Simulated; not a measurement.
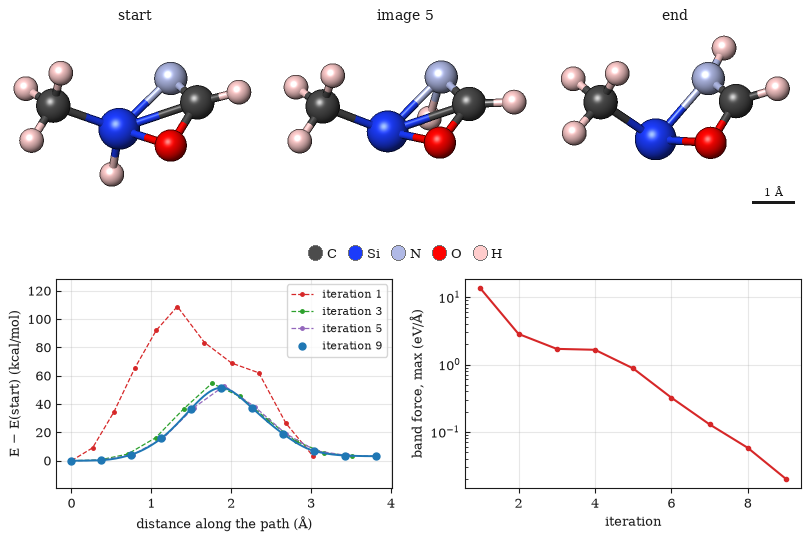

NEB run on C₂H₅NOSi. Images are numbered from 0 (start) to 10 (end). The plot follows the band through its iterations. The picture is a ball-and-stick view, seen from a free direction.

All numbers below come from RKS PBE-D4/def2-SVP. Settings: 9 movable images; climbing image; force threshold 0.05 eV/Å; iteration limit 60; starting path through a guess of the saddle point.

> Judge this run.

The result is final at these settings. The band converged in 9 iterations. The largest component of the band force went from 14 to 0.02 eV/Å. The climbing image converged on the top of the path. Its vibrational analysis gives one imaginary mode (1252i cm⁻¹), as a transition state must have. The first iteration put the highest image at 108.9 kcal/mol. The energy climbs by 51.5 kcal/mol to image 5 and then falls by 48.3 kcal/mol, so the end point sits at +3.2 kcal/mol.

Wall-clock times: PBE-D4/def2-SVP vibrational analysis, 52 s; PBE-D4/def2-SVP path search (10 atoms), 2.1 min. They ran on 2 threads of Arm Neoverse V2. The times give a sense of scale, and aren't a controlled comparison. The hosts were shared with other jobs. The program was a development build.
